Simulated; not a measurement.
# Rb2NbF6: a short molecular-dynamics run

A trajectory of Rb2NbF6, a slab with 9 atoms that was not relaxed first: 60 steps of 2 fs at constant energy, with velocities drawn for 600 K.

Program: an electronic-structure code. Level of theory: DFT PBE, plane waves, PAW, scalar-relativistic, no spin polarisation. These are calculated values, not measurements.

## 1. The system as given

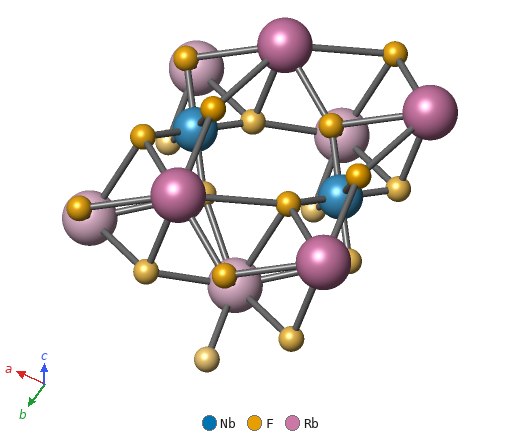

Start, viewed from above, slightly tilted; niobium blue, fluorine amber, rubidium pink. Each atom of the cell is drawn once, with copies of the slab's atoms added to fill out the patch; deeper layers are paler.

Coordinates:

```cif
data_structure
_symmetry_space_group_name_H-M 'P 1'
_symmetry_Int_Tables_number 1
_cell_length_a 4.7858
_cell_length_b 6.1281
_cell_length_c 16.6810
_cell_angle_alpha 90.000
_cell_angle_beta 90.000
_cell_angle_gamma 90.074
_cell_volume 489.22
loop_
_atom_site_label
_atom_site_type_symbol
_atom_site_fract_x
_atom_site_fract_y
_atom_site_fract_z
_atom_site_occupancy
Nb1 Nb 0.00214 0.23273 0.15222 1
F1 F 0.20716 0.20536 0.06378 1
F2 F 0.17311 0.48936 0.20953 1
F3 F 0.23510 0.00063 0.21188 1
F4 F 0.83860 0.28694 0.26713 1
F5 F 0.76864 0.47025 0.11422 1
F6 F 0.77536 0.00132 0.11876 1
Rb1 Rb 0.70791 0.79267 0.26223 1
Rb2 Rb 0.33559 0.76658 0.06314 1
```

## 2. Molecular dynamics

input.yaml reads:

```yaml
crystal:
  lattice:
    - [4.785842, 0.0, 0.0]
    - [-0.007931, 6.128107, 0.0]
    - [0.0, 0.0, 16.681026]
  atoms:
    - { symbol: Nb, position: [0.00214, 0.232735, 0.152216] }
    - { symbol: F, position: [0.207157, 0.205365, 0.063781] }
    - { symbol: F, position: [0.173113, 0.489358, 0.209529] }
    - { symbol: F, position: [0.235102, 0.000634, 0.211885] }
    - { symbol: F, position: [0.838604, 0.286944, 0.267127] }
    - { symbol: F, position: [0.768638, 0.470245, 0.114221] }
    - { symbol: F, position: [0.775365, 0.001316, 0.118763] }
    - { symbol: Rb, position: [0.707905, 0.792667, 0.262227] }
    - { symbol: Rb, position: [0.335594, 0.766581, 0.063139] }
kpoints:
  mp_grid: { grid: [3, 3, 1] }
magnetization:
  spin_polarized: false
scf:
  occupations: { method: gaussian, width: 0.1 }
hamiltonian:
  pseudopotentials: { kind: paw }
  xc: pbe
basis:
  ecutwfc: 420
md:
  timestep: 2.0
  n_steps: 60
  ensemble: nve
  temperature: 600.0
  initial_velocities: maxwell_boltzmann
  seed: 941942
```

Launch:

```sh
> dft run input.yaml --threads 2 --pin off --max-ram 2560MiB --backend cpu --events-out ev --progress --plain --runs-dir out
```

Standard output, cut to the lines that bear on the results:

```text
Warning: md: disabling space-group detection — thermal motion breaks the input geometry's symmetry, so no spatial operation reduces the k-mesh or symmetrises the density; time reversal is kept, so that k and −k are solved as one point where they differ and the mesh holds both, and exact [...]
Warning: RAYON_NUM_THREADS=2 ignored (pool sized by the plan → 2); use --threads N
[...]
Pseudopotentials: kind: paw
Pseudopotential: Nb, paw, valence charge 13, recommended cutoff 420 eV (normal), Nb.paw
Pseudopotential: F, paw, valence charge 7, recommended cutoff 420 eV (normal), F.paw
Pseudopotential: Rb, paw, valence charge 9, recommended cutoff 420 eV (normal), Rb.paw
Functional definition: PBE
[...]
Crystal: 9 atoms, lattice volume = 489.224 Å³
Basis set: ecut = 420 eV, 9475 PW (Γ), exchange–correlation on 64×90×240 points (8 copies of the dense FFT grid, shifted against one another)
Bands: 46, of which v1, the nominal top of the filled ones, is band 37 counted from 1 (36 counted from 0)
Symmetry: 1 space group operations
k-points: 5 of 9 (time reversal used)
[...]
SCF iter   1: F=—  HF=-15945.127117 eV  |F-HF|=—  |Δ(HF+E_count)|=         —  Δρ=6.73e-3  dr2=2.20e-1  ethr=1.77e-3  ⟨swp⟩=8.8  Hψ=1067  notcnv=0
[...]
md step     0: t =     0.00 fs  T =   600.0 K  F+E_penalty+E_count = -15945.10476503 eV  E_kin = 0.620448 eV  conserved = -15944.48431703 eV  (14 SCF iters)
[...]
md step     1: t =     2.00 fs  T =   667.7 K  F+E_penalty+E_count = -15945.17667491 eV  E_kin = 0.690499 eV  conserved = -15944.48617551 eV  (14 SCF iters)
[...]
SCF iter   9: F=—  HF=-15945.323662 eV  |F-HF|=—  |Δ(HF+E_count)|=   1.47e-5  Δρ=3.05e-5  dr2=5.39e-6  ethr=2.79e-8  ⟨swp⟩=2.2  Hψ=280  notcnv=0
```

## 3. The log goes on

Output, continued, cut to the lines that bear on the results:

```text
SCF iter  10: F=—  HF=-15945.323701 eV  |F-HF|=—  |Δ(HF+E_count)|=   3.82e-5  Δρ=1.63e-5  dr2=1.66e-6  ethr=7.38e-9  ⟨swp⟩=2.4  Hψ=370  notcnv=0
[...]
md step     2: t =     4.00 fs  T =   807.4 K  F+E_penalty+E_count = -15945.32370083 eV  E_kin = 0.834917 eV  conserved = -15944.48878379 eV  (15 SCF iters)
[...]
md step    16: t =    32.00 fs  T =   916.1 K  F+E_penalty+E_count = -15945.43545799 eV  E_kin = 0.947273 eV  conserved = -15944.48818464 eV  (6 SCF iters)
[...]
md step    30: t =    60.00 fs  T =   932.0 K  F+E_penalty+E_count = -15945.45471323 eV  E_kin = 0.963714 eV  conserved = -15944.49099966 eV  (21 SCF iters)
[...]
md step    44: t =    88.00 fs  T =   837.3 K  F+E_penalty+E_count = -15945.35458994 eV  E_kin = 0.865859 eV  conserved = -15944.48873101 eV  (8 SCF iters)
[...]
SCF converged after 17 iterations
Free energy (F): -15945.791743 eV
[...]
E sigma→0 (E₀):  -15945.758802 eV
Entropy (-TS):   -0.065884 eV (-7.320 meV/atom)
Fermi energy:    1.311594 eV
[...]
--- Forces (eV/Å), atoms counted from 1 ---
  atom   1  Nb    -1.06531067     1.48944694     4.97300107
  atom   2  F      1.49289798    -0.34086905    -1.79060555
  atom   3  F     -0.17990756    -0.40653843    -0.96003928
  atom   4  F      0.02199731    -0.40615079    -1.21536583
  atom   5  F      0.03452348     0.32804723    -0.97867354
  atom   6  F     -0.07971875     0.05067782     0.08761711
  atom   7  F     -0.24307188    -0.72477097    -0.51937798
  atom   8  Rb    -0.01201251     0.27623586     0.26392386
[...]
--- MD trajectory: 60 steps, t = 0.0 → 120.0 fs ---
  final state: T = 1258.3 K   F+E_penalty+E_count = -15945.79174345 eV   E_kin = 1.301211 eV
  conserved energy: peak-to-peak 9.338e-3 eV (1.038e-3 eV/atom) over 120.0 fs
```

Run time: 14 min. Hardware: 2 threads of an x86-64 CPU, shared host; peak memory 0.76 GiB.

## 4. The trajectory

The trajectory, every 3 steps (energies from step 0); msd is the mean square displacement from the start, the centre of mass held:

```csv
time (fs),T (K),potential energy change (meV/atom),total energy change (meV/atom),msd F (Å²),msd Nb (Å²),msd Rb (Å²)
0.0,600,0.0,0.00,0.000,0.000,0.000
6.0,980,-44.4,-0.75,0.004,0.000,0.000
12.0,1375,-90.0,-1.04,0.019,0.002,0.002
18.0,1359,-88.0,-0.76,0.047,0.008,0.004
24.0,1131,-61.5,-0.54,0.082,0.017,0.006
30.0,944,-40.0,-0.44,0.119,0.027,0.010
36.0,919,-37.1,-0.45,0.152,0.036,0.014
42.0,1035,-50.6,-0.58,0.181,0.041,0.018
48.0,1144,-63.2,-0.73,0.207,0.044,0.023
54.0,1103,-58.6,-0.74,0.232,0.045,0.029
60.0,932,-38.9,-0.74,0.258,0.047,0.035
66.0,758,-18.5,-0.39,0.280,0.053,0.041
72.0,907,-35.9,-0.62,0.295,0.063,0.048
78.0,1126,-61.5,-0.96,0.305,0.078,0.055
84.0,1009,-47.7,-0.69,0.313,0.092,0.063
90.0,763,-19.1,-0.41,0.320,0.100,0.071
96.0,704,-12.3,-0.32,0.323,0.097,0.078
102.0,939,-39.4,-0.48,0.321,0.084,0.086
108.0,1290,-80.0,-0.75,0.315,0.065,0.094
114.0,1453,-98.9,-0.95,0.311,0.048,0.102
120.0,1258,-76.3,-0.69,0.312,0.036,0.111
```

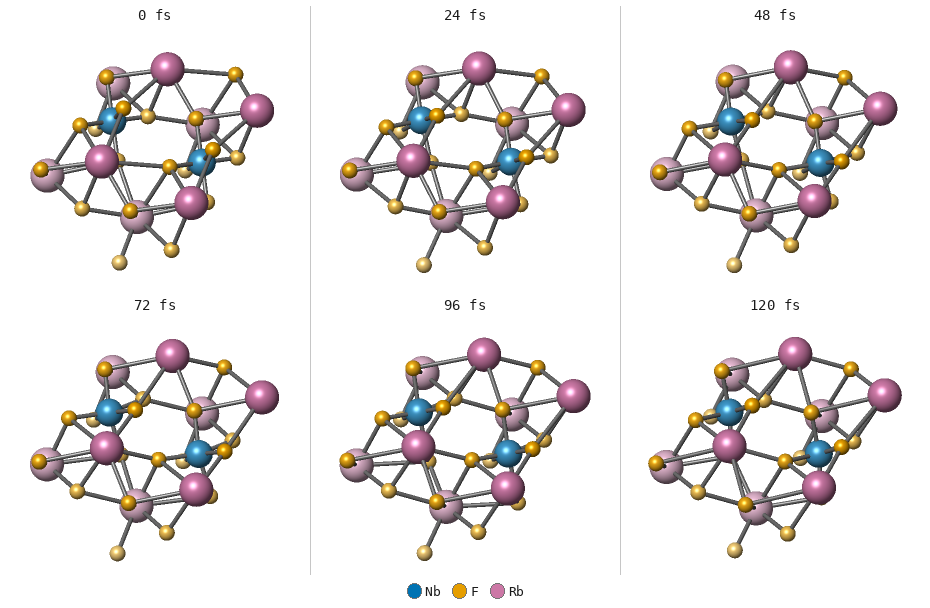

Six frames of the run, seen from above, slightly tilted. Each atom of the cell is drawn once, with copies of the slab's atoms added to fill out the patch; deeper layers are paler. Atoms are followed across the cell's faces. Sticks are the contacts of the first frame, kept unless stretched by 40 %.

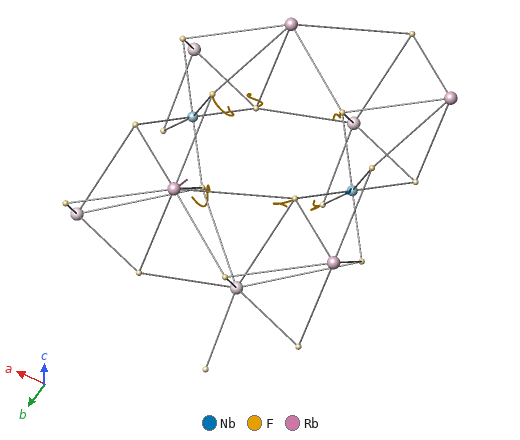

The track of every atom over the whole run, drawn from its starting place (pale balls).

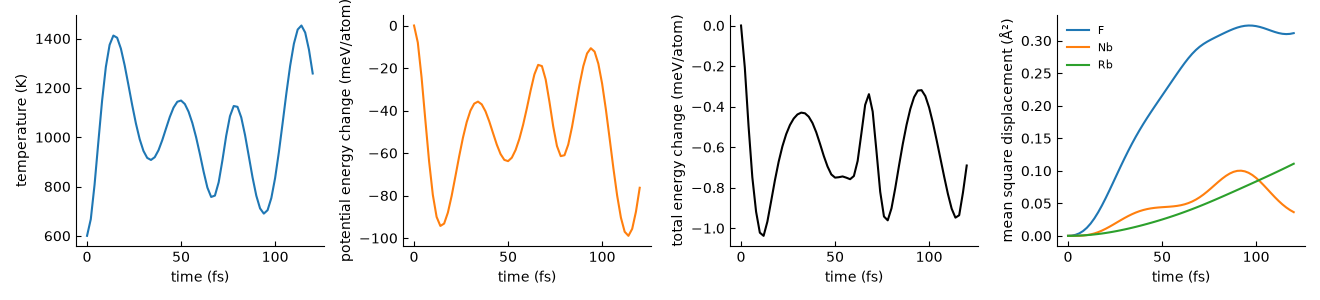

Traces against time; each panel has its own scale.

## 5. Positions and forces

Extended XYZ, with forces in eV/Å:

```xyz
9
Lattice="4.786 0.000 0.000 -0.008 6.128 0.000 0.000 0.000 16.681" Properties=species:S:1:pos:R:3:forces:R:3 pbc="T T T" time_fs=16.0 T=1403 dE=-0.8386
Nb    0.019    1.452    2.609   -0.655    0.850    0.023
F     1.178    1.305    0.868   -0.982    0.029    1.104
F     0.909    2.989    3.346    1.157    0.760   -0.151
F     1.147    0.054    3.558   -0.411    0.201   -0.193
F     3.820    1.918    4.369   -0.050   -1.039   -0.572
F     3.580    2.836    1.813    0.460   -0.376   -0.166
F     3.653   -0.116    1.992    0.736    0.485    0.026
Rb    3.359    4.807    4.363    0.056   -0.441    0.280
Rb    1.622    4.703    1.097   -0.311   -0.468   -0.351
9
Lattice="4.786 0.000 0.000 -0.008 6.128 0.000 0.000 0.000 16.681" Properties=species:S:1:pos:R:3:forces:R:3 pbc="T T T" time_fs=30.0 T=944 dE=-0.3601
Nb    0.014    1.500    2.687   -0.720    0.454   -3.606
F     1.280    1.345    0.755   -1.555   -0.023    2.022
F     1.101    3.053    3.191   -0.103    0.012    0.554
F     1.125    0.116    3.557   -0.233    0.086    0.265
F     3.639    1.945    4.237    0.365   -0.470    0.206
F     3.536    2.770    1.709    1.346   -0.817    0.681
F     3.653   -0.205    1.994    1.372    1.267    0.747
Rb    3.341    4.753    4.360   -0.007   -0.265    0.035
Rb    1.635    4.696    1.128   -0.464   -0.244   -0.905
9
Lattice="4.786 0.000 0.000 -0.008 6.128 0.000 0.000 0.000 16.681" Properties=species:S:1:pos:R:3:forces:R:3 pbc="T T T" time_fs=44.0 T=1082 dE=-0.5041
Nb   -0.001    1.557    2.698    1.285   -0.273   -3.132
F     1.233    1.384    0.834   -1.250   -0.044    1.680
F     1.286    3.122    3.088   -1.026   -0.509    0.843
F     1.083    0.186    3.581    0.152   -0.134    0.522
F     3.490    1.922    4.125    0.275   -0.208    0.821
F     3.610    2.635    1.658    0.289    0.439   -0.186
F     3.776   -0.179    2.061    0.483    0.575    0.379
Rb    3.322    4.693    4.358   -0.040   -0.058    0.035
Rb    1.638    4.685    1.139   -0.168    0.213   -0.961
9
Lattice="4.786 0.000 0.000 -0.008 6.128 0.000 0.000 0.000 16.681" Properties=species:S:1:pos:R:3:forces:R:3 pbc="T T T" time_fs=60.0 T=932 dE=-0.3499
Nb    0.015    1.612    2.651    1.222   -0.621    3.530
F     1.052    1.419    1.097    1.450   -0.417   -1.841
F     1.378    3.145    3.064   -1.239   -0.283    0.479
F     1.050    0.253    3.668    0.315   -0.014    0.460
F     3.364    1.868    4.079    1.006   -0.147    0.111
F     3.696    2.557    1.550   -1.759    2.028   -1.724
F     3.963   -0.096    2.171   -1.030   -1.053   -0.757
Rb    3.300    4.623    4.358   -0.014    0.111    0.335
Rb    1.638    4.677    1.128    0.049    0.396   -0.591
9
Lattice="4.786 0.000 0.000 -0.008 6.128 0.000 0.000 0.000 16.681" Properties=species:S:1:pos:R:3:forces:R:3 pbc="T T T" time_fs=76.0 T=1085 dE=-0.5104
Nb    0.050    1.655    2.677   -1.822   -0.507    0.927
F     1.040    1.402    1.140    1.307   -0.355   -1.684
F     1.318    3.137    3.109   -0.663    0.322    0.570
F     1.054    0.320    3.815    0.039    0.283    0.273
F     3.364    1.797    4.053    1.117    0.083   -0.172
F     3.620    2.691    1.278    0.721    0.013    0.989
F     4.037   -0.121    2.200   -0.801   -0.404   -0.538
Rb    3.277    4.556    4.366    0.030    0.325    0.137
Rb    1.638    4.680    1.098    0.071    0.240   -0.502
9
Lattice="4.786 0.000 0.000 -0.008 6.128 0.000 0.000 0.000 16.681" Properties=species:S:1:pos:R:3:forces:R:3 pbc="T T T" time_fs=90.0 T=763 dE=-0.1722
Nb    0.048    1.679    2.725    0.398   -2.563   -4.549
F     1.175    1.349    0.993   -0.940    0.251    1.764
F     1.192    3.160    3.208   -0.013    0.679    0.594
F     1.063    0.406    3.972   -0.306    0.448   -0.188
F     3.468    1.743    4.023   -0.490    0.271    0.890
F     3.604    2.831    1.120    1.318   -0.574    1.918
F     4.016   -0.189    2.169    0.011    0.784    0.246
Rb    3.258    4.505    4.377    0.053    0.514   -0.044
Rb    1.640    4.689    1.060   -0.032    0.190   -0.631
9
Lattice="4.786 0.000 0.000 -0.008 6.128 0.000 0.000 0.000 16.681" Properties=species:S:1:pos:R:3:forces:R:3 pbc="T T T" time_fs=104.0 T=1058 dE=-0.4783
Nb    0.052    1.656    2.692    0.808   -1.636   -2.917
F     1.233    1.317    0.995   -0.936    0.328    1.674
F     1.054    3.241    3.360   -0.316    0.148   -0.035
F     1.044    0.533    4.108   -0.341    0.268   -0.856
F     3.539    1.715    4.069   -0.568    0.402    0.480
F     3.712    2.916    1.144    1.120   -0.789    1.747
F     3.992   -0.187    2.155    0.215    0.836    0.230
Rb    3.240    4.465    4.387    0.075    0.486    0.034
Rb    1.641    4.701    1.009   -0.056   -0.042   -0.357
9
Lattice="4.786 0.000 0.000 -0.008 6.128 0.000 0.000 0.000 16.681" Properties=species:S:1:pos:R:3:forces:R:3 pbc="T T T" time_fs=120.0 T=1258 dE=-0.6870
Nb    0.071    1.596    2.600   -1.065    1.489    4.973
F     1.213    1.312    1.159    1.493   -0.341   -1.791
F     0.863    3.350    3.522   -0.180   -0.407   -0.960
F     0.986    0.705    4.159    0.022   -0.406   -1.215
F     3.561    1.730    4.162    0.035    0.328   -0.979
F     3.961    2.926    1.367   -0.080    0.051    0.088
F     3.983   -0.105    2.157   -0.243   -0.725   -0.519
Rb    3.221    4.432    4.400   -0.012    0.276    0.264
Rb    1.641    4.714    0.941    0.031   -0.266    0.139
```

## 6. What came out

| quantity | value |
| --- | --- |
| length | 60 steps of 2 fs |
| temperature, first and last step | 600 and 1258 K |
| temperature, second half | mean 1008 K, from 690 to 1453 K |
| potential energy, second half | -48 meV/atom from the start |
| largest change of the total energy | 1.04 meV/atom |
| mean square displacement, second half | F 0.306, Nb 0.071, Rb 0.071 Å² |
| bonds among non-metal atoms formed or broken | 0 |

**Reading.** The temperature starts at 600 K and averages 1008 K in the second half, where it ranges from 690 to 1453 K; the start was no minimum (force components up to 8.0 eV/Å), and the potential energy that it sheds (48 meV/atom) turns into motion. The total energy strays from its start by at most 1.04 meV/atom, 0.9 % of the mean kinetic energy, so a step of 2 fs is short enough over this time. The farthest move is 0.95 Å against a typical spacing of 2.0 Å: a large displacement, and the run is too short to tell whether atoms leave their places. A run of 120 fs with 9 atoms shows the motion but fixes no equilibrium value.
